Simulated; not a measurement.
# What other settings do to the phonons of CaH2PbI2 (built on the sites of a database entry of CaHI)

Wanted: the effect of changed and faulty phonon settings on CaH2PbI2 (built on the sites of a database entry of CaHI).

Program: an electronic-structure code. Level of theory: DFT PBEsol, scalar-relativistic, plane waves, norm-conserving pseudopotentials. Results are calculated unless marked as measured.

The structure was built from a prototype and need not be the compound's stable phase.

In doubt: the program warns that the response may not be converged on this k-mesh, which bears on the force constants and all frequencies.

### Step 1. The structure

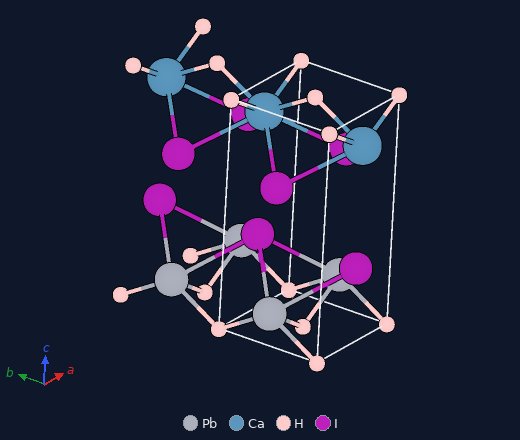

The cell as given, from a free direction (lead light grey, calcium blue, hydrogen pink, iodine pink). 1×2×1 cells are drawn. Some periodic images of atoms are drawn too.

### Step 2. Zone-centre response

The cell comes from relaxations at this level that are not shown. The zone centre comes first: it holds the modes that light can see, as far as symmetry allows. The response to a homogeneous field gives the Born charges and the dielectric tensor.

input.yaml reads:

```yaml
crystal:
  lattice:
    - [4.0768725611, 0.0, 0.0]
    - [0.0, 4.0768725611, 0.0]
    - [0.0, 0.0, 8.5871649893]
  atoms:
    - { symbol: Pb, position: [0.0, 0.5, 0.1371599313] }
    - { symbol: Ca, position: [0.5, 0.0, 0.8601948302] }
    - { symbol: H, position: [0.0, 0.0, -0.0040156569] }
    - { symbol: H, position: [0.5, 0.5, -0.0040156569] }
    - { symbol: I, position: [0.0, 0.5, 0.6855577757] }
    - { symbol: I, position: [0.5, 0.0, 0.3251187765] }
kpoints:
  mp_grid: { grid: [6, 6, 4] }
hamiltonian:
  xc: pbesol
  pseudopotentials: { kind: nc }
scf:
  occupations: { method: fixed }
output:
  eigenvalues: true
phonons:
  method: dfpt
  dielectric: true
  rigid_motions: translations
```

The run is started by

```sh
$ dft run input.yaml --threads 8 --pin off --max-ram 14336MiB --backend cpu --events-out ev --progress --plain --runs-dir out
```

Numbers of over 12 decimals in the logs are rounded to 6 here.

The log of the run:

```text
Engine: dft, aarch64-unknown-linux-gnu
Pseudopotentials: kind: nc
Pseudopotential: Pb, nc, valence charge 14, recommended cutoff 850 eV (normal), Pb.nc.paw (PseudoDojo's, or run here from an input of PseudoDojo's: the run reads no file of this project's for it)
Pseudopotential: Ca, nc, valence charge 10, recommended cutoff 925.187132 eV (normal), Ca.nc.paw (PseudoDojo's, or run here from an input of PseudoDojo's: the run reads no file of this project's for it)
Pseudopotential: H, nc, valence charge 1, recommended cutoff 979.609905 eV (normal), H.nc.paw (PseudoDojo's, or run here from an input of PseudoDojo's: the run reads no file of this project's for it)
Pseudopotential: I, nc, valence charge 7, recommended cutoff 952.398519 eV (normal), I.nc.paw (PseudoDojo's, or run here from an input of PseudoDojo's: the run reads no file of this project's for it)
Functional definition: PBEsol
  exchange = pbesol_x
  correlation = pbesol_c
Crystal: 6 atoms, lattice volume = 142.726 Å³
Basis set: ecut = 979.609905 eV, 9983 PW (Γ), exchange–correlation on 96×96×180 points (8 copies of the dense FFT grid, shifted against one another)
Bands: 26, of which v1, the nominal top of the filled ones, is band 20 counted from 1 (19 counted from 0)
Symmetry: 8 space group operations
k-points: 76 of 144 (irreducible under 1 space group operation, time reversal used)
Non-local potential: Pb, projectors of the file, l = 0: 3, l = 1: 2, l = 2: 2, l = 3: 1
Non-local potential: Ca, projectors of the file, l = 0: 2, l = 1: 2, l = 2: 2
Non-local potential: H, projectors of the file, l = 0: 2, l = 1: 1
Non-local potential: I, projectors of the file, l = 0: 2, l = 1: 2, l = 2: 2, l = 3: 2
Initial density: superposition of atomic densities (chi_scale 0.1, normalization cell, long waves kept (reshape's long-wave potential 0.43 eV rms))
Initial wavefunctions: pseudopotential atomic-orbital guess
Functional: x = pbesol(κ = 0.804, μ = 0.123457), c = pbesol(β = 0.046)
SCF iter   1: F=—  HF=-3701.492677 eV  |F-HF|=—  |Δ(HF+E_count)|=         —  Δρ=1.52e-1  dr2=1.93e2  ethr=3.10e-3  ⟨swp⟩=11.6  Hψ=13996  notcnv=0  defer=295
preconditioner: auto → Resta (q_TF=auto, 2.207 Å⁻¹)  ε∞=4.7  [insulator: Δε(μ)=0.005 eV  Ē_g=9.133 eV  n_scr=30 (ndim 8)  ℏωp=17.6 eV  f_vac=0.000  ε∞_Penn≈4.7]
SCF iter   2: F=—  HF=-3694.978237 eV  |F-HF|=—  |Δ(HF+E_count)|=    6.51e0  Δρ=6.19e-2  dr2=1.46e1  ethr=3.10e-3  ⟨swp⟩=6.0  Hψ=9199  notcnv=0  defer=275
SCF iter   3: F=—  HF=-3691.709098 eV  |F-HF|=—  |Δ(HF+E_count)|=    3.27e0  Δρ=3.30e-2  dr2=4.23e0  ethr=3.10e-3  ⟨swp⟩=3.9  Hψ=5301  notcnv=0  defer=274
SCF iter   4: F=—  HF=-3690.262574 eV  |F-HF|=—  |Δ(HF+E_count)|=    1.45e0  Δρ=6.95e-3  dr2=2.19e-1  ethr=3.10e-3  ⟨swp⟩=4.2  Hψ=4957  notcnv=0  defer=276
SCF iter   5: F=—  HF=-3690.220471 eV  |F-HF|=—  |Δ(HF+E_count)|=   4.21e-2  Δρ=3.28e-3  dr2=5.15e-2  ethr=5.48e-4  ⟨swp⟩=4.0  Hψ=3466  notcnv=0  defer=304
SCF iter   6: F=—  HF=-3690.212257 eV  |F-HF|=—  |Δ(HF+E_count)|=   8.21e-3  Δρ=1.99e-3  dr2=2.61e-2  ethr=1.29e-4  ⟨swp⟩=3.2  Hψ=2312  notcnv=0  defer=304
SCF iter   7: F=—  HF=-3690.205163 eV  |F-HF|=—  |Δ(HF+E_count)|=   7.09e-3  Δρ=4.34e-4  dr2=1.31e-3  ethr=6.51e-5  ⟨swp⟩=4.0  Hψ=3062  notcnv=0  defer=304
SCF iter   8: F=—  HF=-3690.204926 eV  |F-HF|=—  |Δ(HF+E_count)|=   2.37e-4  Δρ=1.91e-4  dr2=2.67e-4  ethr=3.27e-6  ⟨swp⟩=3.4  Hψ=3330  notcnv=0  defer=304
SCF iter   9: F=—  HF=-3690.204858 eV  |F-HF|=—  |Δ(HF+E_count)|=   6.74e-5  Δρ=5.77e-5  dr2=2.25e-5  ethr=6.67e-7  ⟨swp⟩=2.2  Hψ=2485  notcnv=0  defer=304
SCF iter  10: F=—  HF=-3690.204853 eV  |F-HF|=—  |Δ(HF+E_count)|=   5.67e-6  Δρ=6.48e-6  dr2=8.13e-8  ethr=5.63e-8  ⟨swp⟩=2.2  Hψ=3389  notcnv=0  defer=302
SCF iter  11: F=—  HF=-3690.204798 eV  |F-HF|=—  |Δ(HF+E_count)|=   5.49e-5  Δρ=1.71e-6  dr2=4.96e-9  ethr=2.03e-10  ⟨swp⟩=3.0  Hψ=3926  notcnv=0  defer=298
SCF iter  12: F=—  HF=-3690.204798 eV  |F-HF|=—  |Δ(HF+E_count)|=   2.84e-9  Δρ=3.87e-7  dr2=2.80e-10  ethr=1.24e-11  ⟨swp⟩=2.7  Hψ=3298  notcnv=0  defer=298
SCF iter  13: F=-3690.204798 eV  HF=-3690.204798 eV  |F-HF|=5.46e-12  |Δ(HF+E_count)|=  1.77e-10  Δρ=9.24e-8  dr2=1.46e-11  ethr=1.00e-12  ⟨swp⟩=20.0  Hψ=19459  notcnv=0
SCF 1 converged in 13 iterations: F = -3690.204798 eV  dr2 = 1.46e-11
DFPT response loops at Γ: preconditioner auto → Resta (q_TF=auto, 2.207 Å⁻¹)  ε∞=7.2 (no band partly filled); β = 1.00, the filter's whole step (`scf.mixing.beta` (0.50) is not read by the response loops at its default; to damp them type it under 1.00, their step now; it binds the ground state too); Broyden in place of MSR1
── the response to a field inside a basis, on 6×6×4 k-points: an SCF that follows is theirs, and a resumed run solves both again ──
Bands: 21, of which v1, the nominal top of the filled ones, is band 20 counted from 1 (19 counted from 0)
k-points: 12 of 144 (time reversal used)
Initial density: handed on by an earlier stage of this run
Initial wavefunctions: pseudopotential atomic-orbital guess (no wavefunctions were taken with the density)
Eigensolver: Dense (12 Hₖ)
SCF iter   1: F=—  HF=-3690.179974 eV  |F-HF|=—  |Δ(HF+E_count)|=         —  Δρ=1.60e-4  dr2=1.28e-5  ethr=1.00e-1
preconditioner: auto → Resta (q_TF=auto, 2.207 Å⁻¹)  ε∞=3.7  [insulator: Δε(μ)=1.660 eV  Ē_g=10.613 eV  n_scr=30 (ndim 8)  ℏωp=17.6 eV  f_vac=0.000  ε∞_Penn≈3.7]
SCF iter   2: F=—  HF=-3690.179980 eV  |F-HF|=—  |Δ(HF+E_count)|=   6.28e-6  Δρ=8.26e-5  dr2=3.01e-6  ethr=3.21e-8
SCF iter   3: F=—  HF=-3690.179984 eV  |F-HF|=—  |Δ(HF+E_count)|=   3.03e-6  Δρ=9.58e-6  dr2=1.56e-7  ethr=7.52e-9
SCF iter   4: F=-3690.179984 eV  HF=-3690.179984 eV  |F-HF|=7.28e-9  |Δ(HF+E_count)|=   3.23e-8  Δρ=3.16e-6  dr2=2.73e-8  ethr=3.91e-10
SCF 1 converged in 4 iterations: F = -3690.179984 eV  dr2 = 2.73e-8
DFPT response loops at Γ: preconditioner auto → Resta (q_TF=auto, 2.207 Å⁻¹)  ε∞=6.0 (no band partly filled); β = 1.00, the filter's whole step (`scf.mixing.beta` (0.50) is not read by the response loops at its default; to damp them type it under 1.00, their step now; it binds the ground state too); Broyden in place of MSR1
WARN: field response: ε∞ stands inside a basis, on 6×6×4 points; the force constants stand on the 6×6×4 k-mesh, whose period is 9.42 times the interband length at k = (0.0000, -0.5000, -0.5000), direct gap 2.896 eV, under 14: take them and everything formed from them as unconverged, and compare with a denser kpoints.mp_grid
SCF converged after 13 iterations
Free energy (F): -3690.204798 eV
Harris-Foulkes:  -3690.204798 eV  (|F-HF|=5.46e-12)
Internal energy: -3690.204798 eV  (E = F + TS)
E sigma→0 (E₀):  -3690.204798 eV
Fermi energy:    5.704204 eV
--- Per-component energies (eV) ---
  E_band       = -236.120568
  E_kinetic    = 1502.868738
  E_local      = -2863.960524  (includes V_loc(G=0)·N_el)
  E_nonlocal   = -87.904609
  E_hartree    = 953.933072
  E_xc         = -958.872356
  E_vxc        = -694.990282  (∫ρ·V_xc dr)
  E_ewald      = -2236.269119
  E_smearing   = -0.000000  (= −TS)
  E_closure    = -0.000000  (closes the sum)
  Σ components = -3690.204798   (vs F -3690.204798, Δ=0.00e0)
--- Band table (eV; the first three rows and the last of 76) ---
  k-point 0: bands = [... 16 lower, 4.3354, 4.6446, 4.6446, 5.3226, 8.7622, 8.7622, 9.3366, 9.4851, ... 2 higher]
  k-point 1: bands = [... 16 lower, 4.3358, 4.6270, 4.6270, 5.2138, 8.7763, 8.7763, 9.1763, 9.7325, ... 2 higher]
  k-point 2: bands = [... 16 lower, 4.3818, 4.6081, 4.6081, 5.0309, 8.7903, 8.7903, 9.3461, 9.6835, ... 2 higher]
  k-point 75: bands = [... 16 lower, 3.8455, 4.0130, 4.0130, 4.0904, 6.8592, 9.1338, 9.5502, 9.5502, ... 2 higher]
--- Phonons (Γ-DFPT): 11 representative perturbations + reference, on 76 of 144 k-points (Σ response iterations 40) ---
  k mesh reduced under 1 symmetry operation, with k and −k counted as one. Each operation leaves every solved perturbation unchanged. A smaller set is not considered because the run solves the response to a homogeneous field
  ASR residual: 2.005e-4 → 0.000e0 eV/Å²; symmetrization residual: 1.164e-6 eV/Å²
  ASR residual per site (eV/Å²): 3.93e-5 2.00e-4 1.25e-5 1.25e-5 1.92e-5 2.42e-5
  Γ frequencies (cm⁻¹): 0.00 0.00 0.00 35.04 35.04 61.03 61.03 63.75 87.96 135.27 135.27 156.00 625.43 625.43 777.34 799.27 799.27 852.70
  ε∞ (high-frequency dielectric tensor):
        7.974561     0.000000    -0.000000
        0.000000     7.974561     0.000000
       -0.000000     0.000000     5.529678
  ε⁰ (static dielectric tensor: ions relaxed, cell fixed):
       76.089493     0.000000    -0.000000
        0.000000    76.089493    -0.000000
       -0.000000    -0.000000     8.731094
  ε⁰ − ε∞ (ionic part):
       68.114932     0.000000    -0.000000
        0.000000    68.114932    -0.000000
       -0.000000    -0.000000     3.201416
  softest optical mode at Γ: 35.04 cm⁻¹; the repairs (sum rule, projections) moved no ω² at Γ by more than (3.00 cm⁻¹)²
  Born effective charges Z* (e; rows j = field, columns β = displacement):
    site 0:
         4.72064    0.00000   -0.00000
         0.00000    4.72064    0.00000
         0.00000    0.00000    1.85567
    site 1:
         2.30341    0.00000   -0.00000
         0.00000    2.30341    0.00000
        -0.00000    0.00000    2.03582
    site 2:
        -0.92434    0.00000   -0.00000
         0.00000   -2.15647    0.00000
         0.00000    0.00000   -0.88300
    site 3:
        -2.15647    0.00000   -0.00000
         0.00000   -0.92434    0.00000
         0.00000    0.00000   -0.88300
    site 4:
        -1.50107    0.00000   -0.00000
         0.00000   -1.50107    0.00000
         0.00000    0.00000   -1.01363
    site 5:
        -2.44217    0.00000    0.00000
         0.00000   -2.44217    0.00000
         0.00000    0.00000   -1.11186
  Z* charge neutrality: 1.069e-2 e pre-enforcement
  solved inside a basis spanned on kpoints, on 6×6×4 k-points, its susceptibility summed on 12×12×6: ε∞ is read to err by 3.7e-2, Z* by 2.9e-2 e (field_mesh: kpoints solves on kpoints); Z* is corrected for what the basis lacks
  optical modes at Γ without the LO–TO term, one row a degenerate level:
      ω (cm⁻¹)  modes    IR ((D/Å)²/amu)
         35.04      2             9.4204
         61.03      2             2.6135
         63.75      1             0.0015
         87.96      1             0.9567
        135.27      2             1.8319
        156.00      1             0.9585
        625.43      2           247.3974
        777.34      1             0.0000
        799.27      2             4.7778
        852.70      1            36.9545
  optical modes at Γ + LO–TO along q̂ = [1.0000, 0.0000, 0.0000]:
      ω (cm⁻¹)  modes    IR ((D/Å)²/amu)
         35.04      1             4.7102
         54.63      1             0.0728
         61.03      1             1.3068
[...]
optical modes at Γ + LO–TO along q̂ = [0.0000, 1.0000, 0.0000]:
      ω (cm⁻¹)  modes    IR ((D/Å)²/amu)
[...]
818.10      1            67.9385
        852.70      1            36.9545
  optical modes at Γ + LO–TO along q̂ = [0.0000, 0.0000, 1.0000]:
      ω (cm⁻¹)  modes    IR ((D/Å)²/amu)
         35.04      2             9.4204
         61.03      2             2.6135
         63.77      1             0.0004
         98.50      1             0.5428
        135.27      2             1.8319
        164.03      1             0.9270
        625.43      2           247.3974
        777.34      1             0.0000
        799.27      2             4.7778
        909.73      1            37.4011
```

Run time: 3.1 min. Hardware: 8 threads of Arm Neoverse V2, shared host; peak memory 4.7 GiB; 24 min of CPU time.

The column dr2 measures how far the density is from self-consistency, as an energy; F and HF (Harris–Foulkes) agree once it is small.

This step gave:

| Item | Value |
| --- | --- |
| gap on the k-mesh | 1.155 eV |
| volume per atom | 23.79 Å³ |
| sum-rule residual before enforcement | 2.00e-4 eV/Å² |
| miss of the charge sum rule | 0.01069 e |
| estimated error of the dielectric tensor | 0.03678 |
| estimated error of the Born charges | 0.02856 e |
| point group | 4mm |
| highest optical mode at the zone centre (no LO-TO term) | 852.7 cm⁻¹ |
| lowest optical zone-centre mode | 35.04 cm⁻¹ |
| mean high-frequency dielectric constant | 7.160 |
| largest Born charge (third of the trace) | 3.766 e |
| mean static dielectric constant | 53.64 |
| top of the zone-centre spectrum with the field | 909.7 cm⁻¹ |

Without the LO-TO term. Patterns of degenerate modes are one choice out of their space. Modes at Γ, with each element's share of the kinetic energy:

| mode | frequency (cm⁻¹) | symmetry | Pb % | Ca % | H % | I % |
| --- | --- | --- | --- | --- | --- | --- |
| 1 | 0.0 | acoustic | 41 | 8 | 0 | 50 |
| 2 | 0.0 | acoustic | 41 | 8 | 0 | 50 |
| 3 | 0.0 | acoustic | 41 | 8 | 0 | 50 |
| 4 | 35.0 | E | 56 | 2 | 0 | 42 |
| 5 | 35.0 | E | 56 | 2 | 0 | 42 |
| 6 | 61.0 | E | 1 | 1 | 0 | 97 |
| 7 | 61.0 | E | 1 | 1 | 0 | 97 |
| 8 | 63.8 | A1 | 12 | 8 | 0 | 79 |
| 9 | 88.0 | A1 | 41 | 3 | 0 | 55 |
| 10 | 135.3 | E | 1 | 88 | 1 | 10 |
| 11 | 135.3 | E | 1 | 88 | 1 | 10 |
| 12 | 156.0 | A1 | 5 | 80 | 0 | 15 |
| 13 | 625.4 | E | 0 | 1 | 99 | 0 |
| 14 | 625.4 | E | 0 | 1 | 99 | 0 |
| 15 | 777.3 | B1 | 0 | 0 | 100 | 0 |
| 16 | 799.3 | E | 0 | 1 | 99 | 0 |
| 17 | 799.3 | E | 0 | 1 | 99 | 0 |
| 18 | 852.7 | A1 | 0 | 1 | 99 | 0 |

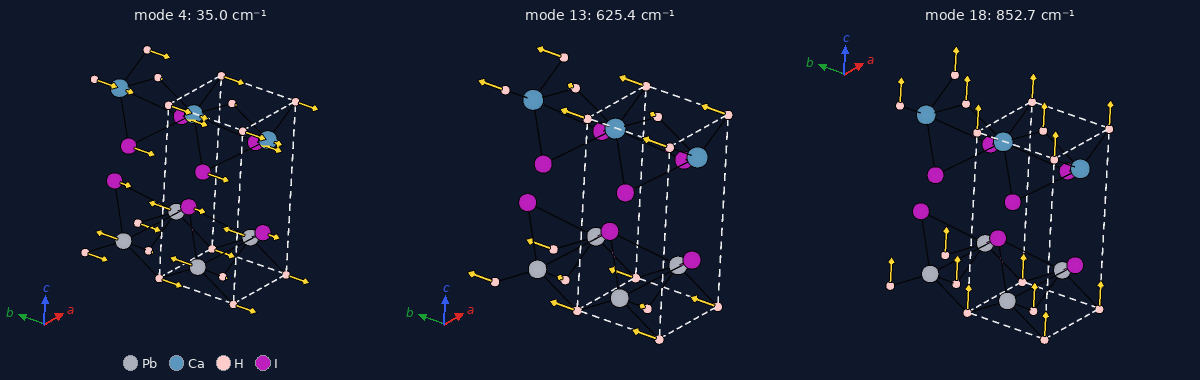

Displacement patterns of modes 4, 13 and 18 at Γ; arrows are exaggerated. 1×2×1 cells are drawn. Some periodic images of atoms are drawn too.

Before it was imposed, the acoustic sum rule was missed by 2.0e-4 eV/Å² and the charge sum rule by 0.011 e. Small misses are needed for a sound result but don't prove that mesh and cutoff are converged. The lowest optical mode is real, 35.0 cm⁻¹.

The log warns of the k mesh: “the force constants stand on the 6×6×4 k-mesh, whose period is 9.42 times the interband length at k = (0.0000, -0.5000, -0.5000), direct gap 2.896 eV, under 14: take them and everything formed from them as unconverged”.

(Continued in part 2 of 2.)

[Logs are printed without paths, hosts, clocks, repeated set-up lines and the standing remarks that a program may print on its own settings, such as how far it seeks lower states.]

[Hosts, paths, dates, database ids (printed as entryN), source tags and the programs' standing remarks are cut or masked in the printed files.]
